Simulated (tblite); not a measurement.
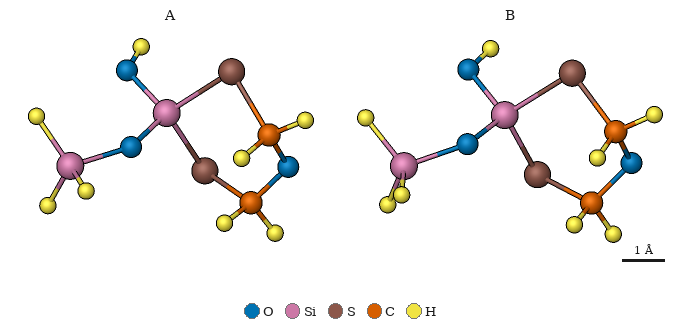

Two geometries of C₂H₈O₃S₂Si₂, drawn at one scale. One is the start of a relaxation, the other its converged end. Style: ball-and-stick. Shown at a tilt.

Computed with tblite 0.8.0, GFN2-xTB geometry optimisation, gas phase. 

Which one is relaxed?

Answer. Structure A is the relaxed one. The largest move after the best rigid fit is that of an H atom, 0.60 Å. By element the largest moves are H 0.60 Å, O 0.30 Å, S 0.29 Å, C 0.21 Å, Si 0.18 Å. Near-neighbour distances that change, for instance: S–Si 2.089 → 2.142 Å, C–O 1.432 → 1.384 Å, C–S 1.800 → 1.846 Å, O–Si 1.656 → 1.611 Å. Among the angles between lasting bonds that change: Si–O–Si 139.2° → 149.0°, O–Si–H 108.6° → 100.7°, Si–O–H 113.2° → 120.8°. Among other motions, torsion angles change about O–Si by about 20°. After 97 geometry steps the energy has fallen by 31.4 kJ/mol. The run took 0.89 s on 1 thread of AMD EPYC 9R45 96-Core Processor, with other jobs on the host.
